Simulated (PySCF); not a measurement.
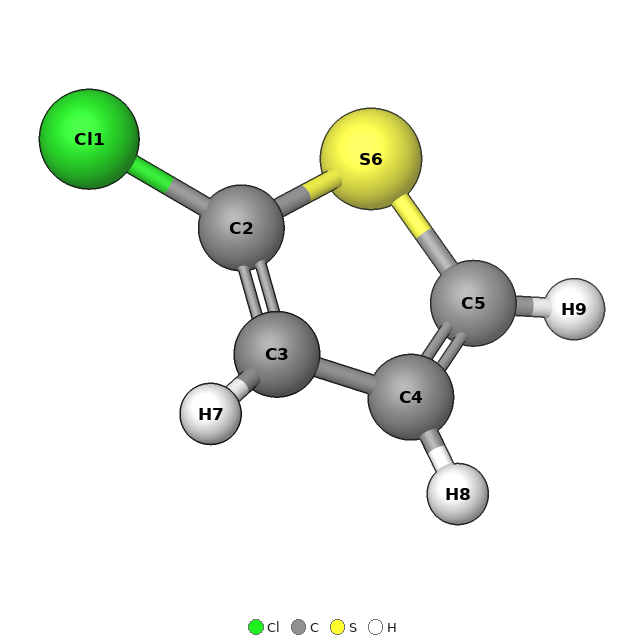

Numbered structure. The computed structure is the end point of a GFN2-xTB optimisation. No frequency run is at hand to confirm it as a minimum.

Give the bond lengths.

| bond | length (Å) | order |
| --- | --- | --- |
| Cl1–C2 | 1.709 | single |
| C2–C3 | 1.359 | aromatic |
| C2–S6 | 1.734 | aromatic |
| C3–C4 | 1.414 | aromatic |
| C3–H7 | 1.074 | single |
| C4–C5 | 1.355 | aromatic |
| C4–H8 | 1.075 | single |
| C5–S6 | 1.721 | aromatic |
| C5–H9 | 1.071 | single |

Time and hardware: the TDDFT CAM-B3LYP/def2-SVPD run behind this (9 atoms in its input) took 15 s on one thread (processor not recorded).
